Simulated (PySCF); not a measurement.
## EPR calculation of C5HO

The run: EPR calculation of C5HO, multiplicity 2. Method and program: UKS B3LYP, pcH-2 on C H O, non-relativistic, mean-field spin-orbit, GIAO (PySCF 2.14.0).

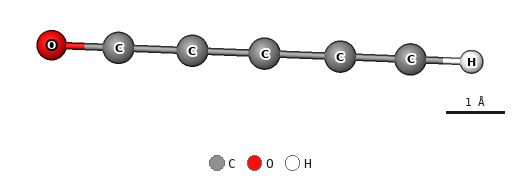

*The structure as given in the input (ball-and-stick view, seen at a tilt).*

Bond lengths as drawn: C–C 1.22 to 1.32 Å, C–H 1.06 Å and C–O 1.17 Å.

## Input file
```
{"job": {"kind": "epr", "xc": "B3LYP", "basis": "pcH-2"}, "charge": 0, "multiplicity": 2}
C      0.000000     0.000000    -2.550723
C      0.000000    -0.000000    -1.327236
C      0.000000    -0.000000    -0.005609
C     -0.000000    -0.000000     1.252464
C     -0.000000    -0.000000     2.540366
O     -0.000000     0.000000     3.705959
H     -0.000000     0.000000    -3.615212
```

The first line tells a small driver script what to run in PySCF; the rest is the geometry in Å.

Machine: 4 threads of Intel Xeon @ 2.70GHz, 189 GiB of memory available, shared host.

## Log
```
UKS, coarse grid
  cycle   1  E = -266.19409852  |g| = 5.13e-01
  cycle   2  E = -265.78594919  |g| = 1.16e+00
  cycle   3  E = -266.26926664  |g| = 2.09e-01
  cycle   4  E = -266.28663720  |g| = 1.08e-01
  cycle   5  E = -266.29226664  |g| = 5.09e-02
  cycle   6  E = -266.29364180  |g| = 1.28e-02
  cycle   7  E = -266.29372470  |g| = 7.51e-03
  cycle   8  E = -266.29375746  |g| = 4.43e-03
  cycle   9  E = -266.29377778  |g| = 1.74e-03
  cycle  10  E = -266.29378226  |g| = 9.71e-04
UKS, final grid
  cycle   1  E = -266.29378995  |g| = 1.35e-03
  cycle   2  E = -266.29378722  |g| = 2.70e-03
  cycle   3  E = -266.29379147  |g| = 7.03e-04
  cycle   4  E = -266.29379183  |g| = 2.65e-04
  cycle   5  E = -266.29379223  |g| = 2.46e-04
  cycle   6  E = -266.29379229  |g| = 8.67e-05
  cycle   7  E = -266.29379229  |g| = 2.11e-05
E = -266.29379229 Eh   <S^2> = 0.7682 (exact 0.7500)
g shifts (ppm)      1          2          3
  rmc          -184       -184       -184
  gc             49         -1         39
  oz_so      -87452        -71       1801
  total      -87588       -256       1656
hyperfine (MHz)  atom isotope    a_iso     a_fc   dipolar eigenvalues
    0   13C      35.05      35.05    -35.43    -26.20     61.63
    1   13C     -49.19     -49.19    -14.68     -1.03     15.70
    2   13C      36.41      36.41    -40.91    -35.00     75.92
    3   13C     -43.10     -43.10     -8.69      1.10      7.59
    4   13C       6.74       6.74    -27.71    -23.75     51.46
    5   17O     -14.59     -14.59    -63.27     29.98     33.29
    6    1H     -34.01     -34.01    -15.77      0.20     15.57
```

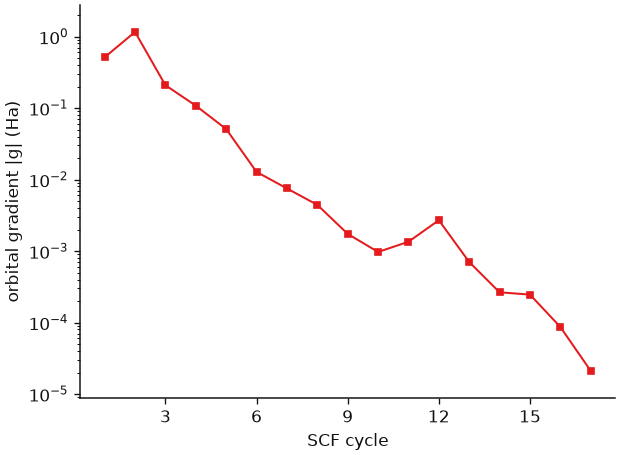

*Convergence of the self-consistent field: orbital gradient |g| against the SCF cycle.*

All cycles printed in the log are drawn one after another.

## Results in brief

- outcome: converged
- total energy: −266.293792 hartree
- ⟨S²⟩: 0.768
- isotropic g: 1.9736
- wall time: 79 s (CPU time 2.2 min)
- peak memory: 1.2 GiB

## Notes

Notes on the run: orbitally degenerate or nearly so: second-order g, spin-orbit hyperfine and D do not apply.
